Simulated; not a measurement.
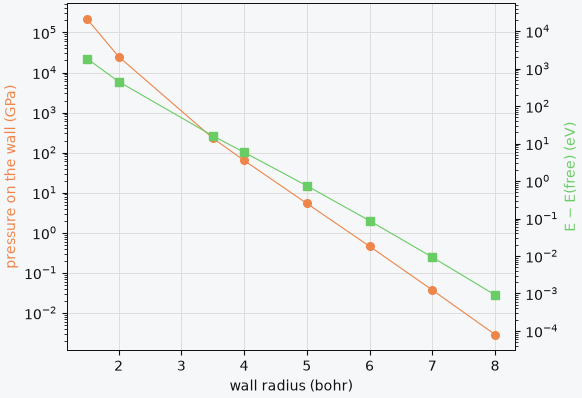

Rn²⁺ (Z = 86, 84 electrons); electrons: [Xe] 4f14 5d10 6s2 6p4 (high spin). It is put inside a hard spherical wall of varying radius. Level of theory: scalar-relativistic Kohn-Sham, LDA (Slater exchange, VWN5 correlation), spin-polarised, spherical densities, point nucleus. Computed with the in-house radial solver. The plot shows the pressure on the wall (left axis) and the energy above the free species (right axis).

### How do pressure and energy grow as the wall closes in?

The pressure grows from 0.0029 GPa at 8 bohr through 5.4 GPa at 5 bohr to 220000 GPa at 1.5 bohr, and the energy above the free species from 0.000909 eV through 0.747 eV to 1837 eV. The pressure is −dE/dV with V = 4πR³/3.

Timing: 11 timed runs behind this took 0.54 to 0.65 s of wall time each (median 0.61 s), on one thread (processor not recorded).
